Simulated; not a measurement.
# Ca-Na mixtures: scan of ordered alloys across composition from a Python script

Aim: a scan of ordered alloys across composition, for Ca-Na mixtures, run from a script.

Program: an electronic-structure code, driven from Python. Level of theory: DFT PBEsol, plane waves, PAW. These are calculated values, not measurements.

### Step 1. Starting point

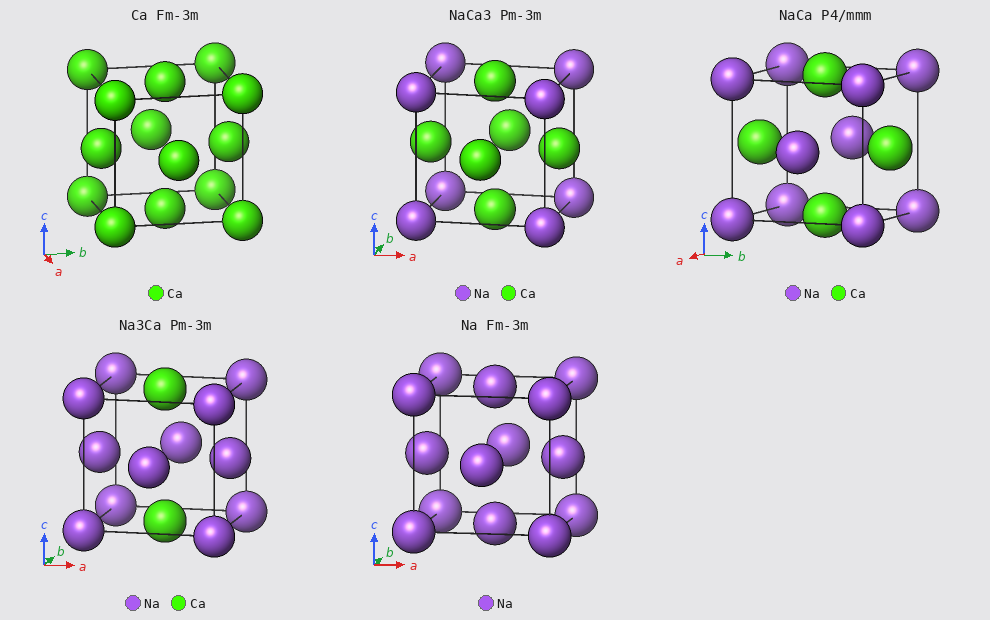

The starting structures, one conventional cell each, each at its own scale.

The script holds or builds the structure itself.

### Step 2. The script

Contents of alloy_ca.py:

```python
"""Mixing of Ca and Na on the fcc lattice, after relaxing atoms and volume at fixed cell shape."""

from collections import Counter
import warnings

import dft as az
import numpy as np
from tabulate import tabulate

CUTOFF_EV = 470
FUNCTIONAL = "pbesol"
KSPACING = 0.3
FILLING = "fermi_dirac"
SIGMA = 0.1


def fcc(a_site, a):
    return (
        az.Lattice.fcc(a)
        .space_group(225)
        .atom(a_site, [0, 0, 0])
        .primitive()
    )

A_FIRST, A_LAST = 5.59, 5.39


def compute(name, crystal):
    calc = (
        crystal.calculation()
        .basis(CUTOFF_EV)
        .functional(FUNCTIONAL)
        .kpoints(spacing=KSPACING)
        .occupations(FILLING, width=SIGMA)
        .band_table()
    )
    calc = calc.relax(force_tolerance=0.01, max_steps=40, fix_cell=["shape"])
    return calc.run(threads=1, backend="cpu")


def volume_per_atom(outcome):
    return abs(np.linalg.det(outcome.lattice.cell_ang)) / len(outcome.lattice.sites)


def counts(outcome):
    return Counter(site.symbol for site in outcome.lattice.sites)

warnings.simplefilter("ignore")

# swap the mixed sites of the conventional cell one by one
phases = {}
for k in range(4 + 1):
    a = A_FIRST + (A_LAST - A_FIRST) * k / 4
    cell = fcc("Ca", a).conventional().resolved()
    sites = [site.position for site in cell.sites if site.symbol == "Ca"]
    for position in sites[:k]:
        cell = cell.substitution("Na", at=position, replaces="Ca")
    phases[f"Ca{4 - k}Na{k}"] = cell.resolved()

done = {name: compute(name, crystal) for name, crystal in phases.items()}

# mixing quantities against the straight line between the end members, both on this lattice
x = {name: counts(o)["Na"] / (counts(o)["Ca"] + counts(o)["Na"]) for name, o in done.items()}
first, last = min(x, key=x.get), max(x, key=x.get)
energy = {name: o.report["energy_sigma0_ev"] / len(o.lattice.sites) for name, o in done.items()}
volume = {name: volume_per_atom(o) for name, o in done.items()}
rows = []
for name in sorted(done, key=x.get):
    line = lambda table: (1 - x[name]) * table[first] + x[name] * table[last]
    rows.append((name, x[name], 1000 * (energy[name] - line(energy)), volume[name], 100 * (volume[name] / line(volume) - 1)))
print(tabulate(rows, headers=["cell", "x(Na)", "E_mix (meV/atom)", "V (A^3/atom)", "excess V (%)"], floatfmt=".4f", tablefmt="rst"))
# a fit of these few cells to Omega x(1 - x); small periodic cells, not a random solution
shape = np.array([row[1] * (1 - row[1]) for row in rows])
print("Omega =", round(float(shape @ [row[2] for row in rows] / (shape @ shape)), 1), "meV/atom")
```

### Step 3. The run

The run is started by

```console
$ python alloy_ca.py
```

The log of the run:

```text
======  =======  ==================  ==============  ==============
cell      x(Na)    E_mix (meV/atom)    V (A^3/atom)    excess V (%)
======  =======  ==================  ==============  ==============
Ca4Na0   0.0000              0.0000         40.7918          0.0000
Ca3Na1   0.2500             70.7454         39.6626         -0.1208
Ca2Na2   0.5000             85.1359         38.4286         -0.5199
Ca1Na3   0.7500             65.5603         37.5069         -0.1101
Ca0Na4   1.0000              0.0000         36.4671          0.0000
======  =======  ==================  ==============  ==============
Omega = 352.7 meV/atom
```

Run time: 58 s. Hardware: 1 thread of Arm Neoverse V2, shared host; peak memory 0.51 GiB.

### Step 4. What each run gave

From the records of these 5 runs:

```csv
run,system,space group at the end,energy (eV/atom),from the elements (meV/atom),final volume (Å³/atom),pressure (GPa),SCF cycles in all,CPU time (s)
1,Ca (4 atoms),Fm-3m,-1793.7397,0.0,40.79,0.00,22,11
2,NaCa3 (4 atoms),Pm-3m,-1714.1974,70.7,39.66,0.00,25,12
3,NaCa (4 atoms),P4/mmm,-1634.7115,85.1,38.43,0.00,26,19
4,Na3Ca (4 atoms),Pm-3m,-1555.2596,65.6,37.51,-0.01,26,10
5,Na (4 atoms),Fm-3m,-1475.8536,0.0,36.47,0.04,18,6
```

Energies are extrapolated to zero smearing width, as in the script. Totals carry meaning only in balanced differences at one level of theory.

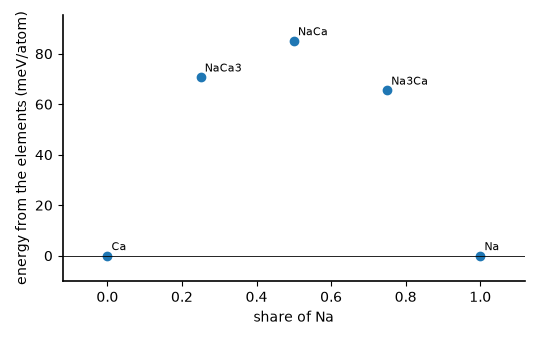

Energy from the elements against composition.

### Step 5. The relaxation of run 3, step by step

Step by step:

```csv
step,E - E(step 1) (eV/cell),largest force component (eV/Å),pressure (GPa),volume (Å³)
1,0.0000,0.0000,-0.81,165.47
2,-0.0170,0.0000,-0.57,161.55
3,-0.0313,0.0000,0.06,152.97
4,-0.0315,0.0000,0.00,153.71
5,-0.0313,0.0000,0.00,153.71
```

Step 1 is the start. Step 5 repeats the geometry before it on a plane-wave basis chosen anew for that cell, so its energy need not be comparable with the rows above.

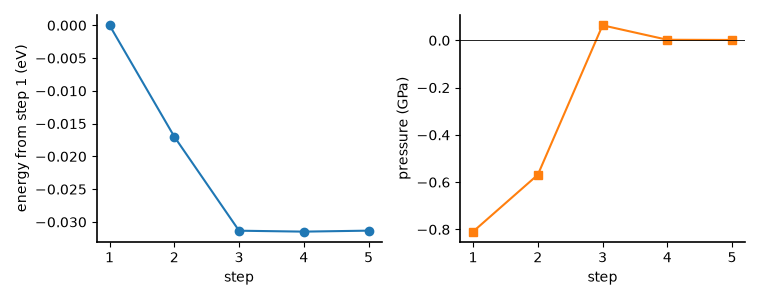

Energy and pressure along the relaxation.

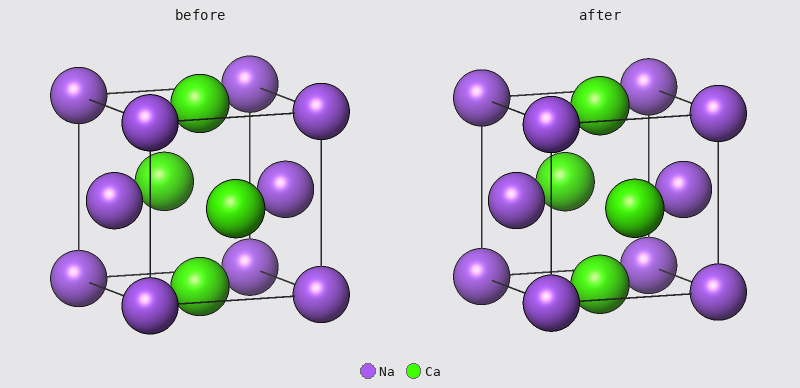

Before and after, at one scale.

|  | before | after | change |
| --- | --- | --- | --- |
| a (Å) | 5.490 | 5.357 | -2.4 % |
| b (Å) | 5.490 | 5.357 | -2.4 % |
| c (Å) | 5.490 | 5.357 | -2.4 % |
| volume (Å³/atom) | 41.37 | 38.43 | -7.1 % |
| shortest distance (Å) | 3.882 | 3.788 | -2.4 % |
| space group (0.01 Å) | P4/mmm | P4/mmm | same |

Forces and stress were held to the start's 32 operations: a distortion of lower symmetry was not tested.

### Step 6. How the relaxation of run 5 went

The steps of the relaxation:

| step | energy from step 1 (eV/cell) | largest force component (eV/Å) | pressure (GPa) | volume (Å³) |
| --- | --- | --- | --- | --- |
| 1 | 0.0000 | 0.0000 | -0.45 | 156.59 |
| 2 | -0.0052 | 0.0000 | -0.37 | 154.56 |
| 3 | -0.0150 | 0.0000 | 0.04 | 145.87 |
| 4 | -0.0147 | 0.0000 | 0.04 | 145.87 |

Step 1 is the start. Step 4 repeats the geometry before it on a plane-wave basis chosen anew for that cell, so its energy need not be comparable with the rows above.

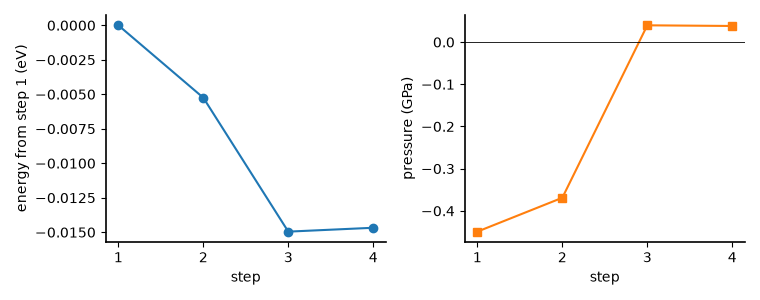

Energy and pressure along the relaxation.

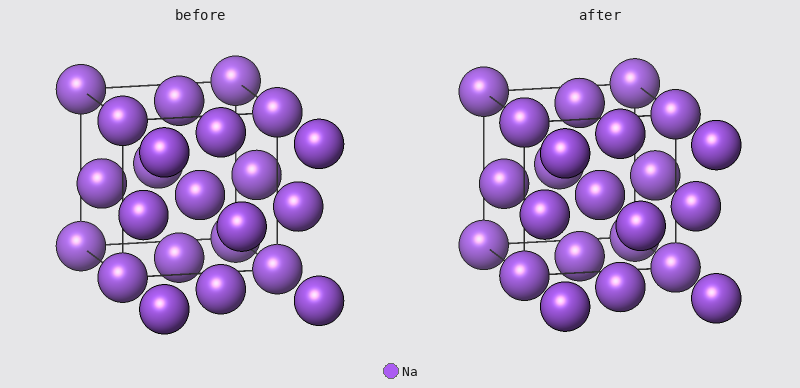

The structure before (left) and after (right) the relaxation, drawn at the same scale.

|  | before | after | change |
| --- | --- | --- | --- |
| a (Å) | 5.390 | 5.264 | -2.3 % |
| b (Å) | 5.390 | 5.264 | -2.3 % |
| c (Å) | 5.390 | 5.264 | -2.3 % |
| volume (Å³/atom) | 39.15 | 36.47 | -6.8 % |
| shortest distance (Å) | 3.811 | 3.722 | -2.3 % |
| space group (0.01 Å) | Fm-3m | Fm-3m | same |

The run keeps the 192 symmetry operations of the start, so it could not have lowered the symmetry.

### Step 7. Outcome

| quantity | value |
| --- | --- |
| runs compared | 5 |
| energy of NaCa3 (run 2) from the elements | 71 meV/atom |
| energy of NaCa (run 3) from the elements | 85 meV/atom |
| energy of Na3Ca (run 4) from the elements | 66 meV/atom |

**Reading.** Mixing energies: +71 meV an atom at x(Na) = 0.25 (volume -0.1 % off the straight line), +85 meV an atom at x(Na) = 0.50 (volume -0.5 % off the straight line) and +66 meV an atom at x(Na) = 0.75 (volume -0.1 % off the straight line). All are positive, so the end members on this lattice are favoured over these cells. In run 3, over 3 moves the cell shrank by 7.1 % in volume, and the space group stayed P4/mmm. In run 5, over 2 moves the cell shrank by 6.8 % in volume, and the space group stayed Fm-3m. What to keep in mind:
- For the metals among these cells the mesh is coarse, so their volumes and pressures are rough.
- Atoms and volume are relaxed with the cell's shape held, which in cells of lower than cubic symmetry can hide stresses and shift volumes.
- These are small ordered cells, with both end members on the same lattice, which need not be their own; they aren't random solutions. Differences under about 40 meV an atom lie within the error of mesh and functional.
- The cells are prototypes set up for this calculation and needn't exist.
